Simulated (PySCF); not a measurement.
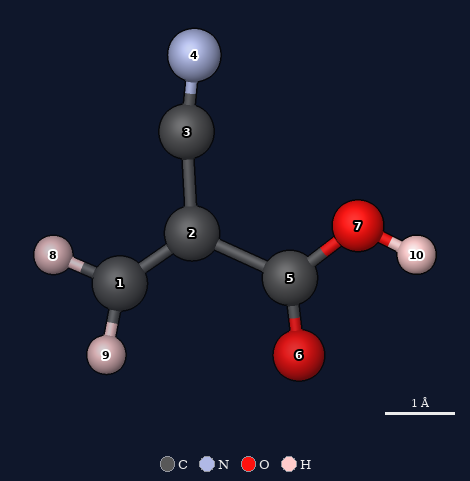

Fig. 1: The structure (ball-and-stick view, seen at a tilt; atoms are numbered from 1 in the order of the input).

C4H3NO2: excited-state calculation

System: C4H3NO2, SMILES C=C(C#N)C(=O)O.
Method: TDDFT PBE0/def2-SVPD, vertical, gas phase, core orbitals frozen in the response (PySCF 2.14.0).

The geometry comes from this level: GFN2-xTB, MD frame at 625 fs, 600 K. It belongs to a series of runs on one base structure; here: MD frame at 625 fs, 600 K.

Input file:
```
{"job": {"kind": "uv", "xc": "PBE0", "basis": "def2-SVPD", "nstates": 5, "ntriplets": 0}, "charge": 0, "multiplicity": 1}
C     -1.635200     0.092800     0.250500
C     -0.367800    -0.160300     0.370300
C      0.558100     0.757400     1.114400
N      1.381300     1.318900     1.662100
C      0.247300    -1.530100    -0.145700
O     -0.401300    -2.241900    -0.781800
O      1.472500    -1.835000     0.195000
H     -2.065900     1.032500     0.545600
H     -2.481100    -0.448300    -0.105100
H      1.827900    -2.613000    -0.241000
```

The first line tells a small driver script what to run in PySCF; the rest is the geometry in Å.

Machine: 1 CPU thread, shared host.

Run as:
```bash
OMP_NUM_THREADS=1 python <driver script> task.json out
```

What the program printed:
```
coarse grid: 9440 points
cycle   1  E = -358.4826538083  dE =  1.319e+00  |g| = 9.543e-01  |ddm| = 5.019e+00
cycle   2  E = -357.9796697702  dE =  5.030e-01  |g| = 1.866e+00  |ddm| = 3.969e+00
cycle   3  E = -358.6491100189  dE = -6.694e-01  |g| = 2.763e-01  |ddm| = 3.081e+00
cycle   4  E = -358.6631128145  dE = -1.400e-02  |g| = 9.085e-02  |ddm| = 4.399e-01
cycle   5  E = -358.6645564176  dE = -1.444e-03  |g| = 3.238e-02  |ddm| = 1.282e-01
cycle   6  E = -358.6647527201  dE = -1.963e-04  |g| = 1.223e-02  |ddm| = 4.885e-02
cycle   7  E = -358.6647830085  dE = -3.029e-05  |g| = 2.347e-03  |ddm| = 1.797e-02
cycle   8  E = -358.6647841583  dE = -1.150e-06  |g| = 6.722e-04  |ddm| = 4.609e-03
final grid: 94360 points
cycle   9  E = -358.7260910792  dE = -1.411e-05  |g| = 9.894e-03  |ddm| = 1.021e-01
cycle  10  E = -358.7260618430  dE =  2.924e-05  |g| = 1.600e-02  |ddm| = 3.357e-02
cycle  11  E = -358.7261094814  dE = -4.764e-05  |g| = 2.081e-03  |ddm| = 2.007e-02
cycle  12  E = -358.7261103197  dE = -8.383e-07  |g| = 3.627e-04  |ddm| = 2.776e-03
cycle  13  E = -358.7261103428  dE = -2.312e-08  |g| = 1.541e-04  |ddm| = 6.445e-04
cycle  14  E = -358.7261103470  dE = -4.221e-09  |g| = 7.575e-05  |ddm| = 2.782e-04
cycle  15  E = -358.7261103483  dE = -1.229e-09  |g| = 1.096e-05  |ddm| = 1.086e-04
cycle  16  E = -358.7261103483  dE = -2.399e-11  |g| = 3.412e-06  |ddm| = 2.578e-05
```

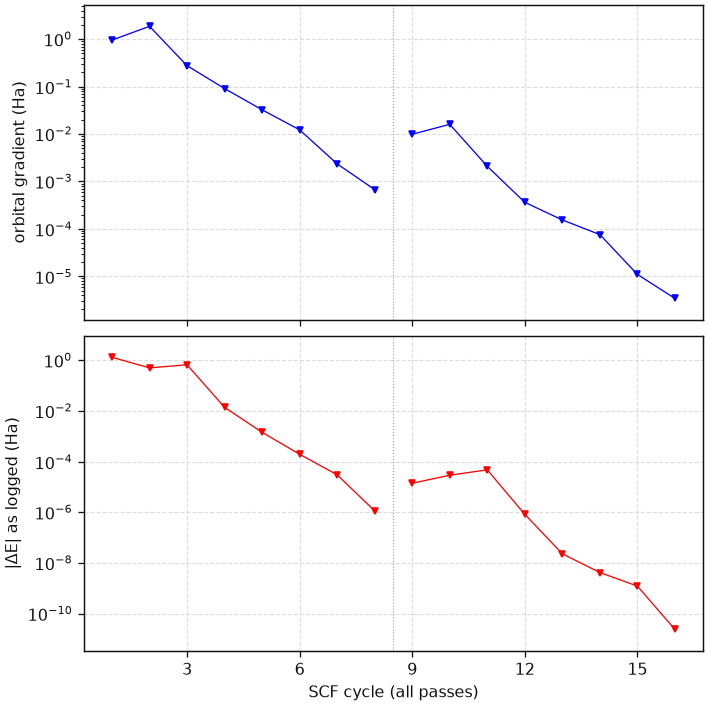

Fig. 2: Convergence of the self-consistent field: orbital gradient and size of the energy change against the SCF cycle. The dotted line marks the change from a coarse to the final integration grid. The first 8 cycles use a coarse grid, the final grid takes over at cycle 9, and the field converges after 16 cycles in all.

```
converged SCF energy = -358.7261103483

Static polarisability (au): isotropic 58.144, principal 36.310 63.039 75.082

Singlet excitations
state   eV       nm        f      main configurations
  1   4.9864    248.6   0.00020   H->L 0.93
  2   6.1880    200.4   0.15637   H-1->L 0.87
  3   6.5048    190.6   0.00723   H-3->L 0.84
  4   6.9388    178.7   0.04163   H-2->L 0.83
  5   7.0297    176.4   0.00439   H-4->L 0.56, H-2->L 0.12, H->L+2 0.10
```

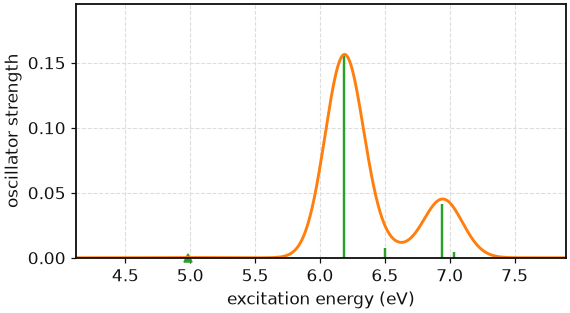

Fig. 3: Computed excitations as sticks (degenerate states added up, dark ones marked on the axis), with a Gaussian envelope of 0.35 eV full width at half maximum, scaled to the tallest. Of the 5 states the lowest lies at 4.99 eV (f = 0.000); the strongest line is at 6.19 eV, or 200 nm (f = 0.156).

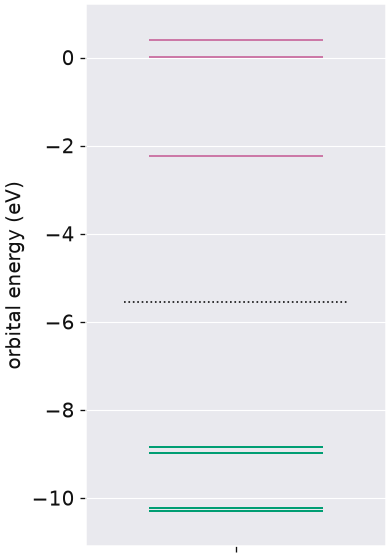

Fig. 4: Orbital energies near the frontier; the dotted line parts filled from empty levels, and levels within 0.02 eV of each other stand side by side. Highest filled −8.84 eV, lowest empty −2.25 eV, 6.59 eV apart.

Summary:

| quantity | value |
| --- | --- |
| outcome | converged |
| total energy | −358.726110 hartree |
| HOMO | −8.84 eV |
| LUMO | −2.25 eV |
| dipole moment | 2.61 D |
| mean polarisability | 58.14 a.u. |
| lowest excitation | 4.99 eV |
| wall time | 17 s |
| peak memory | 0.71 GiB |

Hardware used: one thread of Intel Xeon Platinum 8488C. The machine was shared with other jobs.
